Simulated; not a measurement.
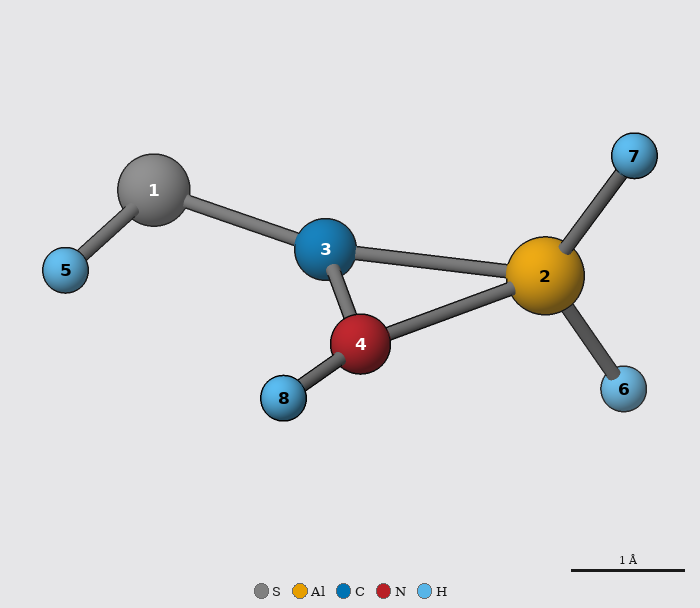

Numbered structure. The computed structure is the end point of a PBE0-D4/def2-TZVP optimisation. No frequency run is at hand to confirm it as a minimum.

What are the angles C3–S1–H5, C3–Al2–N4, C3–Al2–H6, N4–Al2–H6, H6–Al2–H7, S1–C3–Al2, S1–C3–N4, Al2–C3–N4, Al2–N4–C3, Al2–N4–H8, C3–N4–H8?

| angle | degrees |
| --- | --- |
| C3–S1–H5 | 99.9 |
| C3–Al2–N4 | 38.7 |
| C3–Al2–H6 | 117.4 |
| N4–Al2–H6 | 115.5 |
| H6–Al2–H7 | 123.4 |
| S1–C3–Al2 | 162.4 |
| S1–C3–N4 | 129.6 |
| Al2–C3–N4 | 68.0 |
| Al2–N4–C3 | 73.3 |
| Al2–N4–H8 | 163.1 |
| C3–N4–H8 | 123.6 |

Timing: the PBE0-D4/def2-TZVP run behind this (8 atoms in its input) took 22 s on 2 threads of AMD EPYC 7B13. The host was shared, so the time is rough. The program was a development build.
